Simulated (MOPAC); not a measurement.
**PM6-DH2 run of C2H3FSe (SMILES CC(F)=[Se])**

Aim: the electrostatic solvation energy at fixed shape (COSMO, toluene) of C2H3FSe at PM6-DH2, from 2 runs. 

The calculation is run with MOPAC 23.2.5.

2 further runs of the same task are left out: 1 that didn't finish, 1 set aside as unsound or not needed.

## (1) The structure to begin with

C2H3FSe: 7 atoms, total charge 0, spin state singlet. SMILES: `CC(F)=[Se]`. Geometry: a GFN2-xTB relaxation, a rough one for these elements and not checked as a minimum.

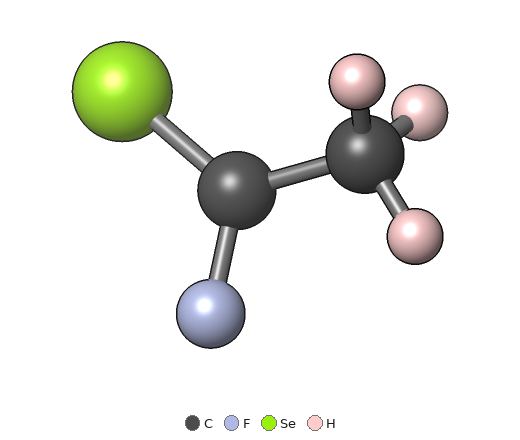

The structure, seen from a chosen angle (carbon dark grey, fluorine light blue, selenium green, hydrogen pink).

## (2) Energy and one-electron properties at PM6-DH2

File mol.xyz:

```xyz
7
C2H3FSe
C      0.134870     0.689550    -0.016040
C     -0.091710    -0.774230     0.040050
F      0.958880    -1.459110     0.499450
Se    -1.538490    -1.644620    -0.417880
H      0.000270     1.048060    -1.036710
H     -0.600440     1.203770     0.603220
H      1.136610     0.936590     0.327900
```

File mol.mop:

```
LOCALIZE BONDS 1SCF ENPART DENSITY PM6-DH2 THREADS=1 AUX(PRECISION=6)
C2H3FSe

C   0.13487 1  0.68955 1 -0.01604 1
C  -0.09171 1 -0.77423 1  0.04005 1
F   0.95888 1 -1.45911 1  0.49945 1
Se -1.53849 1 -1.64462 1 -0.41788 1
H   0.00027 1  1.04806 1 -1.03671 1
H  -0.60044 1  1.20377 1  0.60322 1
H   1.13661 1  0.93659 1  0.32790 1
```

Launch:

```bash
obabel mol.xyz -omop -xk "LOCALIZE BONDS 1SCF ENPART DENSITY PM6-DH2 THREADS=1 AUX(PRECISION=6)" -O mol.mop
mopac mol.mop
```

mol.out:

```text
MOPAC v23.2.5
PM6-DH2 CALCULATION RESULTS
[...]
           Empirical Formula: C2 H3 F Se  =     7 atoms
      MOLECULAR POINT GROUP   :   Cs
[...]
          *                 WARNING                   *
          *                                           *
[...]
          *              END OF WARNING               *
          *                                           *
[...]
     SCF FIELD WAS ACHIEVED
[...]
          FINAL HEAT OF FORMATION =        -24.77185 KCAL/MOL =    -103.64541 KJ/MOL
          COSMO AREA              =        107.66 SQUARE ANGSTROMS
          COSMO VOLUME            =         93.78 CUBIC ANGSTROMS
          IONIZATION POTENTIAL    =          8.772851 EV
          HOMO LUMO ENERGIES (EV) =         -8.773 -1.528
          NO. OF FILLED LEVELS    =         12
          MOLECULAR WEIGHT        =        125.0041         POINT GROUP:  Cs
[...]
                             CARTESIAN COORDINATES
   1    C        0.134870000     0.689550000    -0.016040000
   2    C       -0.091710000    -0.774230000     0.040050000
   3    F        0.958880000    -1.459110000     0.499450000
   4   Se       -1.538490000    -1.644620000    -0.417880000
   5    H        0.000270000     1.048060000    -1.036710000
   6    H       -0.600440000     1.203770000     0.603220000
   7    H        1.136610000     0.936590000     0.327900000
           Empirical Formula: C2 H3 F Se  =     7 atoms
      MOLECULAR POINT GROUP   :   Cs
[...]
              NET ATOMIC CHARGES AND DIPOLE CONTRIBUTIONS
  ATOM NO.   TYPE          CHARGE      No. of ELECS.   s-Pop       p-Pop
    1          C          -0.549558        4.5496     1.08920     3.46036
    2          C           0.231353        3.7686     1.20659     2.56206
    3          F          -0.157085        7.1571     1.96977     5.18732
    4         Se          -0.120308        6.1203     1.99341     4.12690
    5          H           0.202693        0.7973     0.79731
    6          H           0.202702        0.7973     0.79730
    7          H           0.190203        0.8098     0.80980
 DIPOLE           X         Y         Z       TOTAL
 POINT-CHG.     0.162     2.419    -0.171     2.430
 HYBRID         0.696     0.209     0.241     0.765
 SUM            0.857     2.628     0.070     2.765
[...]
 * JOB ENDED NORMALLY *
[...]
```

Run time: 0.04 s. Hardware: 1 thread of AMD EPYC 9R45 (Zen 5), shared host.

Atomic charges (e):

```
atom  program's own
  C1         -0.550
  C2         +0.231
  F3         -0.157
 Se4         -0.120
  H5         +0.203
  H6         +0.203
  H7         +0.190
```

## (3) Energy and one-electron properties at PM6-DH2 (COSMO toluene)

mol.xyz: that of step 2 with these lines changed.

```diff
@@ -1,3 +1,3 @@
 7
-C2H3FSe
+job C2H3FSe
 C      0.134870     0.689550    -0.016040
```

File input.mop:

```
PM6-DH2 1SCF DENSITY LOCALIZE ENPART EPS=2.37 BONDS AUX(PRECISION=6) THREADS=1
job C2H3FSe

C   0.13487 1  0.68955 1 -0.01604 1
C  -0.09171 1 -0.77423 1  0.04005 1
F   0.95888 1 -1.45911 1  0.49945 1
Se -1.53849 1 -1.64462 1 -0.41788 1
H   0.00027 1  1.04806 1 -1.03671 1
H  -0.60044 1  1.20377 1  0.60322 1
H   1.13661 1  0.93659 1  0.32790 1
```

Launch:

```bash
obabel mol.xyz -omop -xk "PM6-DH2 1SCF DENSITY LOCALIZE ENPART EPS=2.37 BONDS AUX(PRECISION=6) THREADS=1" -O input.mop
mopac input.mop
```

input.out:

```text
MOPAC v23.2.5
PM6-DH2 CALCULATION RESULTS
[...]
           Empirical Formula: C2 H3 F Se  =     7 atoms
      MOLECULAR POINT GROUP   :   Cs
[...]
          *                 WARNING                   *
          *                                           *
[...]
          *              END OF WARNING               *
          *                                           *
[...]
     SCF FIELD WAS ACHIEVED
[...]
          FINAL HEAT OF FORMATION =        -26.69770 KCAL/MOL =    -111.70319 KJ/MOL
          VAN DER WAALS AREA      =        107.66 SQUARE ANGSTROMS
          DIELECTRIC ENERGY       =         -0.09083 EV
          COSMO AREA              =        107.66 SQUARE ANGSTROMS
          COSMO VOLUME            =         93.78 CUBIC ANGSTROMS
          IONIZATION POTENTIAL    =          8.956724 EV
          HOMO LUMO ENERGIES (EV) =         -8.957 -1.572
          NO. OF FILLED LEVELS    =         12
          MOLECULAR WEIGHT        =        125.0041         POINT GROUP:  Cs
[...]
                             CARTESIAN COORDINATES
   1    C        0.134870000     0.689550000    -0.016040000
   2    C       -0.091710000    -0.774230000     0.040050000
   3    F        0.958880000    -1.459110000     0.499450000
   4   Se       -1.538490000    -1.644620000    -0.417880000
   5    H        0.000270000     1.048060000    -1.036710000
   6    H       -0.600440000     1.203770000     0.603220000
   7    H        1.136610000     0.936590000     0.327900000
           Empirical Formula: C2 H3 F Se  =     7 atoms
      MOLECULAR POINT GROUP   :   Cs
[...]
              NET ATOMIC CHARGES AND DIPOLE CONTRIBUTIONS
  ATOM NO.   TYPE          CHARGE      No. of ELECS.   s-Pop       p-Pop
    1          C          -0.558571        4.5586     1.09093     3.46764
    2          C           0.257434        3.7426     1.20987     2.53270
    3          F          -0.162685        7.1627     1.96964     5.19305
    4         Se          -0.158251        6.1583     1.99352     4.16473
    5          H           0.212058        0.7879     0.78794
    6          H           0.212381        0.7876     0.78762
    7          H           0.197634        0.8024     0.80237
 DIPOLE           X         Y         Z       TOTAL
 POINT-CHG.     0.412     2.767    -0.109     2.800
 HYBRID         0.692     0.170     0.243     0.753
 SUM            1.104     2.937     0.134     3.140
[...]
 * JOB ENDED NORMALLY *
[...]
```

Run time: 0.04 s. Hardware: 1 thread of AMD EPYC 9R45 (Zen 5), shared host.

Atomic charges (e):

```
atom  program's own
  C1         -0.559
  C2         +0.257
  F3         -0.163
 Se4         -0.158
  H5         +0.212
  H6         +0.212
  H7         +0.198
```

## (4) Summary of results

Level: PM6-DH2.

| quantity | value |
| --- | --- |
| gas phase: dipole moment | 2.76 D |
| gas phase: HOMO energy | -8.77 eV |
| gas phase: LUMO energy | -1.53 eV |
| gas phase: HOMO–LUMO gap | 7.24 eV |
| gas phase: heat of formation | -24.8 kcal/mol |
| COSMO, toluene: dipole moment | 3.14 D |
| COSMO, toluene: HOMO energy | -8.96 eV |
| COSMO, toluene: LUMO energy | -1.57 eV |
| COSMO, toluene: HOMO–LUMO gap | 7.39 eV |
| COSMO, toluene: heat of formation | -26.7 kcal/mol |
| energy change from gas to solvent at fixed shape | -0.084 eV |

**Reading.** The solvent model (COSMO, toluene) lowers the energy by 0.08 eV (−8.1 kJ/mol) at the same shape. It holds the electrostatic part alone, without cavity or dispersion terms.
